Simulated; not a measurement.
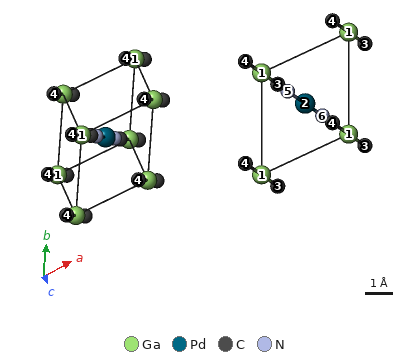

Two geometries of a crystal of GaPdC2N2 (a generated structure, set up in P-1) (coarse preliminary run), drawn at one scale. One is the start of a relaxation, the other its converged end. Style: ball-and-stick. Shown: the cell of the calculation, along the c axis.

Theory: DFT PBE, scalar-relativistic, plane waves, PAW. (plane-wave cutoff 420 eV; k-point mesh 6 × 6 × 2; occupations gaussian; smearing width 0.1 eV; no spin polarisation; cell and atoms relaxed; force threshold 0.04 eV/Å; at most 70 steps)

Which one is relaxed?

Answer. The left one is the relaxed one. The largest moves relative to the cell, 0.14 Å, are those of C3 and C4. C3 goes along [1 −1 −2]. Largest moves by element: C 0.14 Å, N 0.12 Å. Ga and Pd stay in place. Cell: a 3.608 → 3.019 Å (−16.3 %), b 3.846 → 3.015 Å (−21.6 %), c 9.209 → 10.732 Å (+16.5 %), α 81.5° → 97.4°, β 83.8° → 82.0°, γ 64.4° → 60.1°. Volume −28.4 %. Some distances before and after: Ga1–C3 1.896 → 2.066 Å, Pd2–N5 2.030 → 1.942 Å, C3–N5 1.170 → 1.163 Å. The space group stays P-1 (No. 2). Over 10 accepted moves (14 points after the start) the energy falls by 274 meV per atom. Largest force component: 1.5 eV/Å at the start, 0.029 eV/Å at the end. Pressure: −4.32 GPa at the start and 0.08 GPa at the end. The line search rejected the trial steps at points 7, 12 of the run. At 2 points the geometry stayed and the basis and grid were re-selected for the new cell (energy shift of 10.9 meV per atom at most each time). The run took 4.9 min on 1 thread of AMD EPYC 7571 (shared host), peak memory 0.51 GiB.
